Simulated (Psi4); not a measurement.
# PN (SMILES N#P) at DSD-PBEP86/aug-cc-pVTZ (density fitting for correlation)

Aim: the vertical singlet–triplet gap of PN at DSD-PBEP86/aug-cc-pVTZ (density fitting for correlation), from 2 runs. 

The results are computed with Psi4 1.11.

8 further runs of the same task are left out: 8 that didn't finish.

## (1) The structure to begin with

PN has 2 atoms, charge 0, and is taken as a singlet. SMILES: `N#P`. The bond length is the measured one.

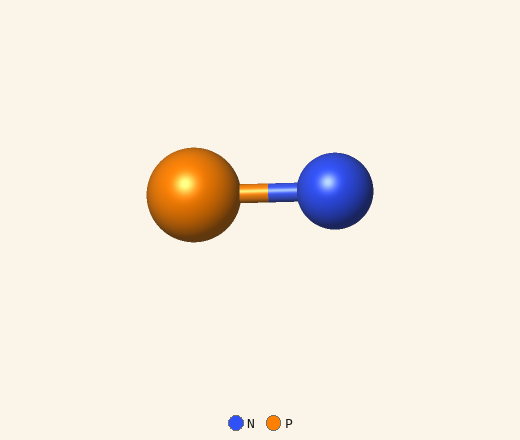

The structure, seen from a chosen angle (nitrogen blue, phosphorus orange).

## (2) A single-point energy at DSD-PBEP86/aug-cc-pVTZ (density fitting for correlation)

input.dat

```
memory 1.6 GB

molecule molecule1 {
  0 1
  N      0.000000     0.000000     0.000000
  P      0.000000     0.000000     1.490866
  units angstrom
  symmetry c1
}

set {
  basis aug-cc-pVTZ
  puream true
  e_convergence 1e-09
  d_convergence 1e-08
  scf_type pk
  dft_radial_points 99
  dft_spherical_points 590
  num_frozen_docc 6
}

energy("dsd-pbep86")
```

Launch:

```console
psi4 -i input.dat -o output.dat -n 1
```

output.dat:

```text
[...]
  Running in c1 symmetry.
[...]
  Nuclear repulsion =   37.269350243650337
[...]
  Multiplicity = 1
[...]
  Nalpha       = 11
  Nbeta        = 11
[...]
    Number of basis functions: 96
[...]
   @RKS iter   1:  -395.34399363124834   -5.32994e-01   6.54264e-03 ADIIS/DIIS
[...]
   @RKS iter  11:  -395.54034633468211   -1.36424e-12   1.52504e-09 DIIS
[...]
    Orbital Energies [Eh]
    ---------------------
    Doubly Occupied:
       1A    -78.993946     2A    -15.178188     3A     -7.219629
       4A     -5.201190     5A     -5.201190     6A     -5.199256
       7A     -1.046095     8A     -0.612521     9A     -0.436203
      10A     -0.413155    11A     -0.413155
[...]
  @RKS Final Energy:  -395.54034633468211
   => Energetics <=
    Nuclear Repulsion Energy =             37.2693502436503366
    One-Electron Energy =                -619.7338347689844795
    Two-Electron Energy =                 195.4412681811099901
    DFT Exchange-Correlation Energy =      -8.5171299904579261
    Empirical Dispersion Energy =           0.0000000000000000
    VV10 Nonlocal Energy =                  0.0000000000000000
    Total Energy =                       -395.5403463346820558
[...]
 Multipole Moments:
 ------------------------------------------------------------------------------------
     Multipole            Electronic (a.u.)      Nuclear  (a.u.)        Total (a.u.)
 ------------------------------------------------------------------------------------
 L = 1.  Multiply by 2.5417464519 to convert [e a0] to [Debye]
 Dipole X            :         -0.0000000            0.0000000           -0.0000000
 Dipole Y            :         -0.0000000            0.0000000           -0.0000000
 Dipole Z            :          1.6463994           -0.4240837            1.2223157
 Magnitude           :                                                    1.2223157
[...]
```

Run time: 6.3 s. Hardware: 1 thread of Intel Xeon 6975P-C (Granite Rapids), shared host; peak memory 0.87 GiB.

## (3) The triplet, same level

np.dat

```
memory 1600 MB

molecule {
  0 3
  N
  P 1 1.490866
  symmetry c1
  no_reorient
  no_com
}

set basis aug-cc-pVTZ
set reference uks
set puream true
set e_convergence 1e-09
set d_convergence 1e-08
set scf_type pk
set dft_radial_points 99
set dft_spherical_points 590
set num_frozen_docc 6
set maxiter 100

energy_value, wavefunction = energy('dsd-pbep86', return_wfn=True)
```

Launch:

```console
psi4 -i np.dat -o np.out -n 1
```

np.out:

```text
[...]
  Running in c1 symmetry.
[...]
  Nuclear repulsion =   37.269350243650337
[...]
  Multiplicity = 3
[...]
  Nalpha       = 12
  Nbeta        = 10
[...]
    Number of basis functions: 96
[...]
   @UKS iter   1:  -395.20672147124526   -3.95722e-01   6.14097e-03 DIIS/ADIIS
[...]
   @UKS iter  17:  -395.41616904432078   -3.14913e-11   5.47232e-09 DIIS
[...]
   @S^2 Observed:                2.137191447E+00
[...]
    Orbital Energies [Eh]
    ---------------------
    Alpha Occupied:
       1A    -79.005074     2A    -15.218300     3A     -7.224770
       4A     -5.211731     5A     -5.209224     6A     -5.201843
       7A     -1.123174     8A     -0.699629     9A     -0.518059
      10A     -0.515401    11A     -0.481370    12A     -0.265816
    Alpha Virtual:
      13A     -0.025791    14A      0.043251    15A      0.054136
      16A      0.069364    17A      0.076561    18A      0.115969
      19A      0.138726    20A      0.139330    21A      0.155351
      22A      0.173040    23A      0.174155    24A      0.246266
      25A      0.257527    26A      0.265025    27A      0.338871
[...]
  @UKS Final Energy:  -395.41616904432078
   => Energetics <=
    Nuclear Repulsion Energy =             37.2693502436503366
    One-Electron Energy =                -619.3054604388105417
    Two-Electron Energy =                 195.1447203406924586
    DFT Exchange-Correlation Energy =      -8.5247791898530689
    Empirical Dispersion Energy =           0.0000000000000000
    VV10 Nonlocal Energy =                  0.0000000000000000
    Total Energy =                       -395.4161690443207817
[...]
 Multipole Moments:
 ------------------------------------------------------------------------------------
     Multipole            Electronic (a.u.)      Nuclear  (a.u.)        Total (a.u.)
 ------------------------------------------------------------------------------------
 L = 1.  Multiply by 2.5417464519 to convert [e a0] to [Debye]
 Dipole X            :          0.0000000            0.0000000            0.0000000
 Dipole Y            :         -0.0000000            0.0000000           -0.0000000
 Dipole Z            :          0.7444746           -0.4240837            0.3203909
 Magnitude           :                                                    0.3203909
[...]
```

Wall time 10 s (1 thread of Intel Xeon 6975P-C (Granite Rapids), shared host); peak memory 0.87 GiB.

## (4) Outcome

At DSD-PBEP86/aug-cc-pVTZ (density fitting for correlation), 6 core orbitals frozen:

| quantity | value |
| --- | --- |
| singlet: total energy | -395.73318 Eh |
| singlet: HOMO energy (SCF part's orbitals) | -11.24 eV |
| singlet: LUMO energy (SCF part's orbitals) | -0.42 eV |
| singlet: HOMO–LUMO gap (SCF part's orbitals) | 10.83 eV |
| triplet: total energy | -395.57086 Eh |
| triplet: HOMO energy (SCF part's orbitals) (highest over α and β) | -7.23 eV |
| triplet: LUMO energy (SCF part's orbitals) (lowest over α and β) | -2.79 eV |
| triplet: ⟨S²⟩ | 2.137 |
| vertical energy of the triplet above the singlet | 4.417 eV |

**Reading.** At this shape the triplet lies 4.42 eV (426 kJ/mol) above the singlet. ⟨S²⟩ (triplet) is 2.14 where a pure triplet has 2.00: the reference is spin-contaminated.
